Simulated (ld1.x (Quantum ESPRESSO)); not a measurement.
**An ultrasoft potential for Nd, from input to tests**

Do these settings give a usable potential? It is generated, then checked for transferability, scattering, ghosts and hardness.

The numbers are computed with ld1.x (Quantum ESPRESSO) 7.5 (PBE, scalar-relativistic, spin-unpolarised reference atom).

## (1) Settings

The settings as typed:

```
element                 : neodymium (Nd, Z = 60)
type                    : ultrasoft
frozen core             : [Kr] 4d10
valence charge          : 14
reference configuration : 4f4 5s2 5p6 5d0 6s2 6p0
partial waves           : 5s (bound): rcut 2.00, rcutus 2.50 bohr; 6s (bound): rcut 2.00, rcutus 2.50 bohr; 5p (bound): rcut 2.25, rcutus 2.40 bohr; 6p (bound, empty): rcut 2.25, rcutus 2.40 bohr; 5d (bound, empty): rcut 3.75, rcutus 4.00 bohr; 5d channel at 2.45 Ry: rcut 3.75, rcutus 4.00 bohr; 4f (bound): rcut 0.80, rcutus 1.10 bohr; 4f channel at 0.45 Ry: rcut 0.80, rcutus 1.10 bohr
local potential         : all-electron potential smoothed inside 0.90 bohr (lloc = -1)
core correction         : not asked for
augmentation charge     : PSQ, radius 0.80 bohr
```

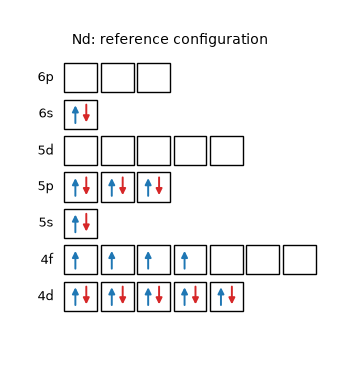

The outer shells as boxes. The arrows follow Hund's rule for the drawing; the calculation itself is spin-unpolarised.

An earlier all-electron run gives the scale for the radii.

All-electron outer shells of the reference configuration (PBE, scalar-relativistic, ld1.x):

| shell | level (eV) | outermost node (bohr) | outermost maximum (bohr) |
| --- | --- | --- | --- |
| 4p | -225.97 | 0.32 | 0.59 |
| 4d | -116.67 | 0.29 | 0.62 |
| 5s | -40.46 | 0.72 | 1.32 |
| 5p | -22.09 | 0.77 | 1.50 |
| 6s | -3.50 | 1.77 | 3.78 |
| 5d | -1.92 | 0.88 | 2.24 |
| 4f | -1.75 | – | 0.67 |
| 6p | -1.23 | 2.14 | 5.04 |

## (2) The generation run

File Nd.in:

```
 &input
   title='Nd', zed=60., rel=1, dft='PBE', iswitch=3,
   config='[Xe] 4f4 5d0 6s2 6p0',
   nld=4, rlderiv=4.35, eminld=-5.0, emaxld=5.0, deld=0.02
 /
 &inputp
   pseudotype=3, tm=.true., lloc=-1, rcloc=0.90,
   nlcc=.false.,
   which_augfun='PSQ', rmatch_augfun=0.80,
   file_pseudopw='Nd.UPF', file_wfcaegen='ae.wfc', file_wfcncgen='nc.wfc', file_beta='beta', file_chi='chi', file_wfcusgen='us.wfc'
 /
8
5S  1  0   2.00   0.00  2.00  2.50  0.0
6S  2  0   2.00   0.00  2.00  2.50  0.0
5P  2  1   6.00   0.00  2.25  2.40  0.0
6P  3  1   0.00   0.00  2.25  2.40  0.0
5D  3  2   0.00   0.00  3.75  4.00  0.0
5D  3  2   0.00   2.45  3.75  4.00  0.0
4F  4  3   4.00   0.00  0.80  1.10  0.0
4F  4  3   0.00   0.45  0.80  1.10  0.0
 &test
   configts(1)='4f4 5s2 5p6 5d0 6s2 6p0'
 /
```

Run with:

```console
$ ld1.x < Nd.in > Nd.out
```

Output in Nd.out (without the banner and most projector matrices):

```text
     Program LD1 v.7.5
     --------------------------- All-electron run ----------------------------

     Nd
     scalar relativistic calculation

     atomic number is 60.00
     dft =PBE   lsd =0 sic =0 latt =0  beta=0.20 tr2=1.0E-14
     Exchange-correlation= PBE
                           (   1   4   3   4   0   0   0)
     mesh =1257 r(mesh) = 100.04854 a.u. xmin = -7.00 dx = 0.01250
     1 Ry =  13.60569312 eV, c = 137.03599908

     n l     nl                  e(Ry)          e(Ha)          e(eV)
     1 0     1S 1( 2.00)     -3190.1189     -1595.0594    -43403.7785
     2 0     2S 1( 2.00)      -515.9784      -257.9892     -7020.2431
     2 1     2P 1( 6.00)      -461.2298      -230.6149     -6275.3515
     3 0     3S 1( 2.00)      -111.9436       -55.9718     -1523.0700
     3 1     3P 1( 6.00)       -94.6801       -47.3401     -1288.1884
     4 0     4S 1( 2.00)       -22.2614       -11.1307      -302.8824
     4 1     4P 1( 6.00)       -16.6084        -8.3042      -225.9694
     3 2     3D 1(10.00)       -70.7413       -35.3706      -962.4844
     5 0     5S 1( 2.00)        -2.9740        -1.4870       -40.4628
     5 1     5P 1( 6.00)        -1.6235        -0.8117       -22.0885
     4 2     4D 1(10.00)        -8.5754        -4.2877      -116.6739
     4 3     4F 1( 4.00)        -0.1287        -0.0644        -1.7511
     5 2     5D 1( 0.00)        -0.1409        -0.0705        -1.9173
     6 0     6S 1( 2.00)        -0.2574        -0.1287        -3.5017
     6 1     6P 1( 0.00)        -0.0905        -0.0453        -1.2318

     final scf error:  2.0E-15 reached in  33 iterations

     Etot =  -19247.976099 Ry,   -9623.988049 Ha, -261882.056035 eV

     Ekin =   20487.125564 Ry,   10243.562782 Ha,  278741.543393 eV
     Encl =  -46749.361189 Ry,  -23374.680594 Ha, -636057.462031 eV
     Eh   =    7458.516287 Ry,    3729.258143 Ha,  101478.283748 eV
     Exc  =    -444.256760 Ry,    -222.128380 Ha,   -6044.421145 eV

     normalization and overlap integrals

     s(1S/1S) =  1.000000  <r> =   0.0236  <r2> =    0.0008  r(max) =   0.0151
     s(2S/2S) =  1.000000  <r> =   0.1010  <r2> =    0.0120  r(max) =   0.0857
     s(2P/2P) =  1.000000  <r> =   0.0888  <r2> =    0.0096  r(max) =   0.0693
     s(3S/3S) =  1.000000  <r> =   0.2663  <r2> =    0.0810  r(max) =   0.2449
     s(3P/3P) =  1.000000  <r> =   0.2645  <r2> =    0.0811  r(max) =   0.2389
     s(4S/4S) =  1.000000  <r> =   0.6073  <r2> =    0.4161  r(max) =   0.5659
     s(4P/4P) =  1.000000  <r> =   0.6431  <r2> =    0.4703  r(max) =   0.5875
     s(3D/3D) =  1.000000  <r> =   0.2417  <r2> =    0.0688  r(max) =   0.1956
     s(5S/5S) =  1.000000  <r> =   1.4729  <r2> =    2.4409  r(max) =   1.3240
     s(5P/5P) =  1.000000  <r> =   1.7289  <r2> =    3.3995  r(max) =   1.5003
     s(4D/4D) =  1.000000  <r> =   0.7070  <r2> =    0.5802  r(max) =   0.6176
     s(4F/4F) =  1.000001  <r> =   1.1296  <r2> =    1.8440  r(max) =   0.6657
     s(5D/5D) =  1.000000  <r> =   3.3226  <r2> =   13.7749  r(max) =   2.2382
     s(6S/6S) =  1.000000  <r> =   4.4360  <r2> =   22.3352  r(max) =   3.7835
     s(6P/6P) =  1.000000  <r> =   6.1391  <r2> =   43.2793  r(max) =   5.0438

     ------------------------ End of All-electron run ------------------------

     --------------------- Generating US pseudopotential ---------------------

      Generating local potential from pseudized AE potential:
      Matching radius rcloc =   0.9000

      Local pseudo, rcloc= 0.910 Estimated cut-off energy=    29.84 Ry
      Wfc-us  5S rcutus= 2.474  Estimated cut-off energy=     9.13 Ry
      Wfc-us  6S rcutus= 2.474  Estimated cut-off energy=    18.48 Ry
      Wfc-us  5P rcutus= 2.412  Estimated cut-off energy=    14.35 Ry
      Wfc-us  6P rcutus= 2.412  Estimated cut-off energy=    24.94 Ry
      Wfc-us  5D rcutus= 3.978  Estimated cut-off energy=     7.28 Ry
      Wfc-us  5D rcutus= 3.978  Estimated cut-off energy=     9.45 Ry
      Wfc-us  4F rcutus= 1.111  Estimated cut-off energy=   126.25 Ry
      Wfc-us  4F rcutus= 1.111  Estimated cut-off energy=   129.17 Ry

     Q pseudized with Bessel functions
     Expected ecutrho=     861.0042 due to l1=  3   l2=  3

     ------------------- End of pseudopotential generation -------------------

     [... the all-electron block is printed once more ...]


     Computing logarithmic derivative in   4.36852
     Computing logarithmic derivative in   4.36852
     Computing the partial wave expansion
     R is outside the sphere for l=    0 j= 0.00
     R is outside the sphere for l=    0 j= 0.00
     R is outside the sphere for l=    1 j= 0.00
     R is outside the sphere for l=    1 j= 0.00
     R is outside the sphere for l=    2 j= 0.00
     R is outside the sphere for l=    2 j= 0.00
     R is outside the sphere for l=    3 j= 0.00
     R is outside the sphere for l=    3 j= 0.00

     ---------------------- Testing the pseudopotential ----------------------

     Nd
     scalar relativistic calculation

     atomic number is 60.00   valence charge is 14.00
     dft =PBE   lsd =0 sic =0 latt =0  beta=0.20 tr2=1.0E-14
     mesh =1257 r(mesh) = 100.04854 xmin = -7.00 dx = 0.01250

     n l     nl             e AE (Ry)        e PS (Ry)    De AE-PS (Ry)
     4 3     4F   1( 4.00)       -0.12871       -0.12865       -0.00005
     1 0     5S   1( 2.00)       -2.97396       -2.97396       -0.00001
     2 1     5P   1( 6.00)       -1.62347       -1.62347       -0.00001
     3 2     5D   1( 0.00)       -0.14092       -0.14091       -0.00001
     2 0     6S   1( 2.00)       -0.25737       -0.25737       -0.00000
     3 1     6P   1( 0.00)       -0.09054       -0.09054       -0.00000

     eps = 5.2E-15  iter = 11

     Etot =  -19247.976099 Ry,   -9623.988049 Ha, -261882.056035 eV
     Etotps =  -113.888098 Ry,     -56.944049 Ha,   -1549.526516 eV

     Ekin =      63.971345 Ry,      31.985672 Ha,     870.374482 eV
     Encl =    -330.914176 Ry,    -165.457088 Ha,   -4502.316724 eV
     Ehrt =     101.314482 Ry,      50.657241 Ha,    1378.453757 eV
     Ecxc =     -13.893869 Ry,      -6.946934 Ha,    -189.035715 eV
     Epseu=      65.634119 Ry,      32.817060 Ha,     892.997684 eV

     ---------------------- End of pseudopotential test ----------------------
```

Wall time 5.8 s (1 thread of Neoverse-N1, shared host). (Generation and the later configuration tests together.)

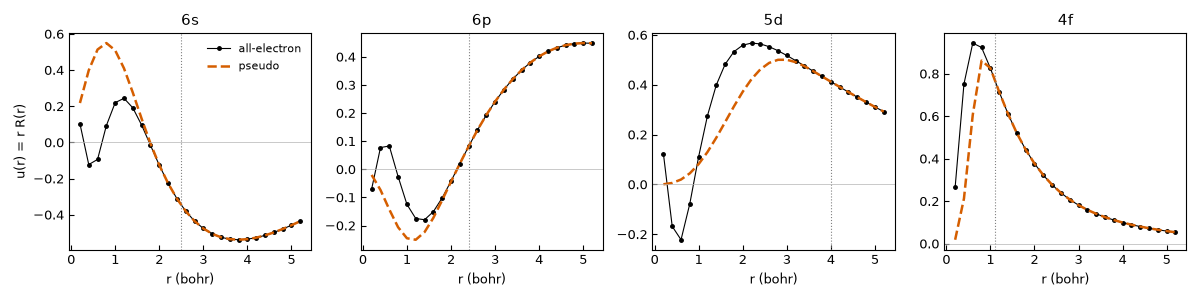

All-electron and pseudo partial waves (6s, 6p, 5d, 4f), with the matching radii dotted. The curves join 26 sampled radii, too few to resolve the innermost nodes.

[end of part 1 of 2]
